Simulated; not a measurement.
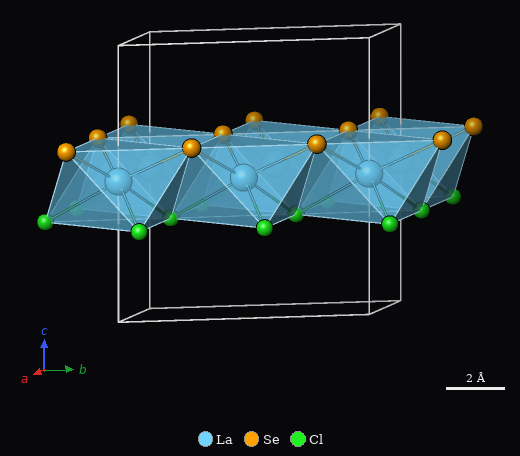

Fig. 1: The structure as given in the input (polyhedral view of the 1 × 2 repeat of the cell, with the vacuum cut short, seen slightly off an axis; polyhedra are completed across the faces of the cell).

LaSeCl: single-point calculation

- system: LaSeCl (slab, 3 atoms in the cell)
- method: DFT, PBE, dispersion d3bj, plane waves, PAW, no spin polarisation

Input
```yaml
crystal:
  lattice:
    - [4.5706269078, 0.0, 0.0]
    - [-2.2853134539, 3.9582790133, 0.0]
    - [0.0, 0.0, 32.0]
  atoms:
    - { symbol: La, position: [0.0, 0.0, 0.5026470059] }
    - { symbol: Se, position: [0.3333333333, 0.6666666667, 0.5416556801] }
    - { symbol: Cl, position: [0.6666666667, 0.3333333333, 0.455697314] }
  periodic: [true, true, false]
basis:
  ecutwfc: 420
kpoints:
  mp_grid: { grid: [6, 6, 1] }
hamiltonian:
  xc: pbe
  dispersion: d3bj
scf:
  occupations: { method: gaussian, width: 0.02 }
  initial_density: { chi_scale: 0.1 }
output:
  forces: true
  eigenvalues: true
  stress: true
```

Machine: 2 threads of Arm Neoverse V1, 24 GiB of memory available, shared host.

Launch command:
```bash
dft run input.yaml --threads 2 --pin off --max-ram 5632MiB --backend cpu --events-out ev --progress --plain --runs-dir out
```

Output
```
Engine: dft, aarch64-unknown-linux-gnu
Pseudopotentials: kind: paw
Pseudopotential: La, paw, valence charge 11, recommended cutoff 420 eV (normal), La.paw
Pseudopotential: Se, paw, valence charge 16, recommended cutoff 420 eV (normal), Se.paw
Pseudopotential: Cl, paw, valence charge 7, recommended cutoff 420 eV (normal), Cl.paw
Functional definition: PBE
  parameter kappa = 0.804
  parameter beta = 0.06672455060314922
  exchange = pbe_x(kappa = kappa, mu = beta*pi^2/3)
  correlation = pbe_c(beta = beta)
Crystal: 3 atoms, lattice volume = 578.938 Å³
Basis set: ecut = 420 eV, 11417 PW (Γ), exchange–correlation on 64×64×432 points (8 copies of the dense FFT grid, shifted against one another)
Bands: 21, of which v1, the nominal top of the filled ones, is band 17 counted from 1 (16 counted from 0)
Symmetry: 6 space group operations
Space group: P3m1 (ITA 156), of the structure as read, at distance tolerance 8.3e-5 Å
k-points: 7 of 36 (time reversal used)
Non-local potential: La, projectors of the file, l = 0: 3, l = 1: 2, l = 2: 2, l = 3: 3
Non-local potential: Se, projectors of the file, l = 0: 2, l = 1: 2, l = 2: 3, l = 3: 1
Non-local potential: Cl, projectors of the file, l = 0: 2, l = 1: 2, l = 2: 2
PAW form: soft (Blöchl's): semilocal exchange-correlation on the pseudo side does not see the compensation charge
PAW one-centre angular grid: La, 590 points (default); XC on 64 Gauss nodes
PAW one-centre angular grid: Se, 590 points (default); XC on 64 Gauss nodes
PAW one-centre angular grid: Cl, 110 points (default); XC on 64 Gauss nodes
Initial density: superposition of atomic densities (chi_scale 0.1, normalization cell, long waves kept whole (reshape's long-wave potential 1.69 eV rms))
Initial wavefunctions: pseudopotential atomic-orbital guess
Functional: x = pbe(κ = 0.804, μ = 0.2195149727645171), c = pbe(β = 0.06672455060314922)
SCF iter   1: F=—  HF=-12809.727109 eV  |F-HF|=—  |Δ(HF+E_count)|=         —  Δρ=5.60e-2  dr2=5.70e1  ethr=3.10e-3  ⟨swp⟩=8.9  Hψ=802  notcnv=0
preconditioner: auto → Resta (q_TF=auto, 1.701 Å⁻¹)  ε∞=3.0  [insulator: Δε(μ)=0.480 eV  Ē_g=4.363 eV  σ=0.020 eV  W_gap=1.00  n_scr=58 (ndim 8)  ℏωp=6.2 eV  f_vac=0.785  D(μ)=0.00/eV (n_scr^D=0)  ε∞_Penn≈3.0  vacuum switching on, ρ_ref=1.4e-3 e/Å³]
SCF iter   2: F=—  HF=-12810.492949 eV  |F-HF|=—  |Δ(HF+E_count)|=   7.66e-1  Δρ=3.57e-2  dr2=1.21e1  ethr=3.10e-3  ⟨swp⟩=12.6  Hψ=977  notcnv=0  defer=5
SCF iter   3: F=—  HF=-12806.602144 eV  |F-HF|=—  |Δ(HF+E_count)|=    3.89e0  Δρ=1.88e-2  dr2=3.18e0  ethr=3.10e-3  ⟨swp⟩=7.6  Hψ=467  notcnv=0  defer=3
SCF iter   4: F=—  HF=-12805.403437 eV  |F-HF|=—  |Δ(HF+E_count)|=    1.20e0  Δρ=4.06e-3  dr2=1.92e-1  ethr=3.10e-3  ⟨swp⟩=6.3  Hψ=455  notcnv=0  defer=3
SCF iter   5: F=—  HF=-12805.362093 eV  |F-HF|=—  |Δ(HF+E_count)|=   4.13e-2  Δρ=1.22e-3  dr2=3.60e-2  ethr=5.65e-4  ⟨swp⟩=6.4  Hψ=392  notcnv=0  defer=4
SCF iter   6: F=—  HF=-12805.364045 eV  |F-HF|=—  |Δ(HF+E_count)|=   1.95e-3  Δρ=1.31e-3  dr2=2.09e-2  ethr=1.06e-4  ⟨swp⟩=6.4  Hψ=332  notcnv=0  defer=6
SCF iter   7: F=—  HF=-12805.359058 eV  |F-HF|=—  |Δ(HF+E_count)|=   4.99e-3  Δρ=5.58e-4  dr2=3.77e-3  ethr=6.16e-5  ⟨swp⟩=6.4  Hψ=307  notcnv=0  defer=4
SCF iter   8: F=—  HF=-12805.357905 eV  |F-HF|=—  |Δ(HF+E_count)|=   1.15e-3  Δρ=1.06e-4  dr2=1.64e-4  ethr=1.11e-5  ⟨swp⟩=6.0  Hψ=365  notcnv=0  defer=5
SCF iter   9: F=—  HF=-12805.357876 eV  |F-HF|=—  |Δ(HF+E_count)|=   2.97e-5  Δρ=5.63e-5  dr2=4.39e-5  ethr=4.83e-7  ⟨swp⟩=3.3  Hψ=271  notcnv=0  defer=2
SCF iter  10: F=—  HF=-12805.357967 eV  |F-HF|=—  |Δ(HF+E_count)|=   9.11e-5  Δρ=1.54e-5  dr2=2.78e-6  ethr=1.29e-7  ⟨swp⟩=3.1  Hψ=264  notcnv=0  defer=2
SCF iter  11: F=-12805.357966 eV  HF=-12805.357966 eV  |F-HF|=3.13e-8  |Δ(HF+E_count)|=   5.16e-7  Δρ=2.19e-6  dr2=3.96e-8  ethr=2.94e-10  ⟨swp⟩=16.7  Hψ=1378  notcnv=0
SCF 1 converged in 11 iterations: F = -12805.357966 eV  dr2 = 3.96e-8
  greatest PAW one-centre occupation: 1.000 electrons in one spin orbital (limit 2), on the Se atom at site 1 (counted from 0), in its partial waves of l = 2
```

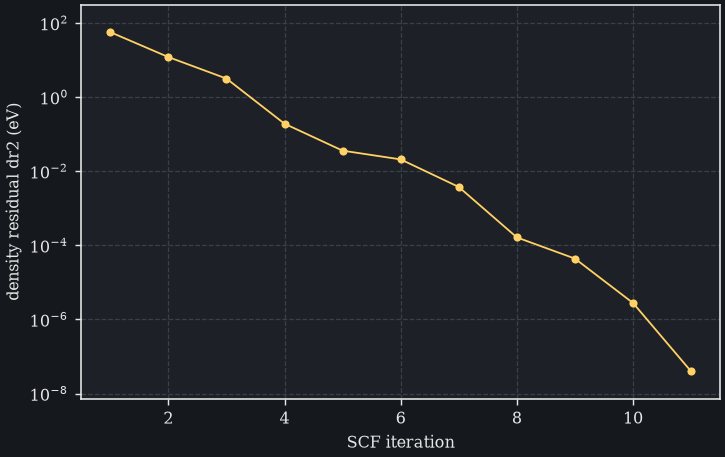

Fig. 2: Convergence of the self-consistent field: density residual dr2 against the SCF iteration. The residual falls at every step.

```
SCF converged after 11 iterations
Free energy (F): -12805.357966 eV
Harris-Foulkes:  -12805.357966 eV  (|F-HF|=3.13e-8)
Internal energy: -12805.357966 eV  (E = F + TS)
E sigma→0 (E₀):  -12805.357966 eV
Fermi energy:    -4.852875 eV
--- Per-component energies (eV) ---
  E_band       = -888.869044
  E_kinetic    = 469.473469
  E_local      = -41896.819295  (includes V_loc(G=0)·N_el)
  E_nonlocal   = -471.233952
  E_hartree    = 20609.181658
  E_xc         = -350.135148
  E_vxc        = -366.859389  (∫ρ·V_xc dr)
  E_paw        = -7987.495600  (= ΣΔE_a)
  E_vpaw       = 158.211979  (= ΣTr[D̂ρ^β])
  E_aug_tail   = -0.000503  (compensation charges beyond the density's cutoff)
  E_ewald      = 16822.165794
  E_disp       = -0.494391  (pairwise vdW)
  E_smearing   = -0.000000  (= −TS)
  E_closure    = 0.000000  (closes the sum)
  Σ components = -12805.357966   (vs F -12805.357966, Δ=0.00e0)
--- Forces (eV/Å), atoms counted from 1 ---
  atom   1  La     0.00000000    -0.00000000    -0.00590612
  atom   2  Se    -0.00000000     0.00000000    -0.00204880
  atom   3  Cl     0.00000000    -0.00000000     0.00793652
  max |Σ_I F_I| component: 1.84e-5 eV/Å
--- 2D stress c σ (N/m, compression-positive) ---
       -1.461583       0.000000       0.000000
        0.000000      -1.461583       0.000000
        0.000000       0.000000       0.000000
  P = ½ c Tr σ = -1.4616 N/m
--- Band table (eV; the first three rows and the last of 7) ---
  k-point 0: bands = ["-51.3878", "-51.3878", "-51.3861", "-51.3829", "-51.3829", "-37.8837", "-21.9355", "-21.4874", "-21.4874", "-20.4117", "-16.5592", "-9.2371", "-9.2371", "-9.1284", "-6.7919", "-6.7919", "-6.7713", "-3.2298", "-3.1368", "-3.1368", "-2.9734"]
  k-point 1: bands = ["-51.3878", "-51.3878", "-51.3861", "-51.3829", "-51.3829", "-37.8797", "-21.9034", "-21.6505", "-21.5034", "-20.3313", "-16.5143", "-9.2455", "-9.1848", "-9.0761", "-7.0002", "-6.7935", "-6.6151", "-3.2842", "-3.1641", "-3.1373", "-3.0716"]
  k-point 2: bands = ["-51.3878", "-51.3878", "-51.3860", "-51.3829", "-51.3829", "-37.8717", "-22.0121", "-21.7070", "-21.5350", "-20.2832", "-16.4004", "-9.3273", "-9.1022", "-8.9934", "-7.0933", "-6.7424", "-6.4393", "-3.2863", "-3.2099", "-3.1511", "-3.1183"]
  k-point 6: bands = ["-51.3879", "-51.3878", "-51.3860", "-51.3829", "-51.3829", "-37.8656", "-21.9794", "-21.8119", "-21.6429", "-20.2105", "-16.3168", "-9.2771", "-9.1966", "-8.8398", "-7.1144", "-6.6722", "-6.4495", "-3.2663", "-3.2574", "-3.2017", "-3.1442"]
```

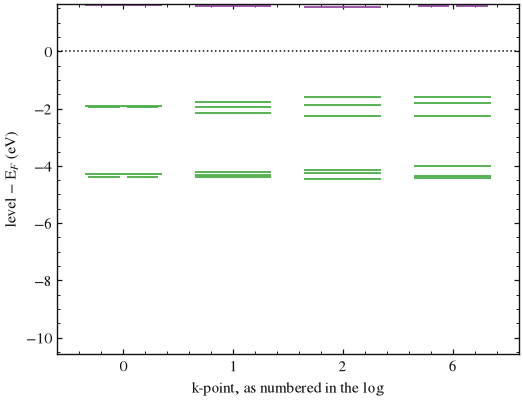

Fig. 3: Kohn–Sham levels near the Fermi level (dotted) at the few k-points that the log prints; levels within 0.02 eV of each other stand side by side. Among these points the highest filled and lowest empty levels are 3.15 eV apart; the gap on the full mesh, 3.11 eV, has an edge at a point that isn't printed.

Summary

```tsv
quantity	value
outcome	converged
electrons treated	34
free energy	−12805.3580 eV
Fermi energy	−4.853 eV
gap on the k-point mesh	3.11 eV
largest force (length of the vector)	0.008 eV/Å
wall time	7.2 s (CPU time 14 s)
peak memory	0.63 GiB
```

Notes

Settings chosen away from the usual ones: scf.initial_density.chi_scale set to 0.1.
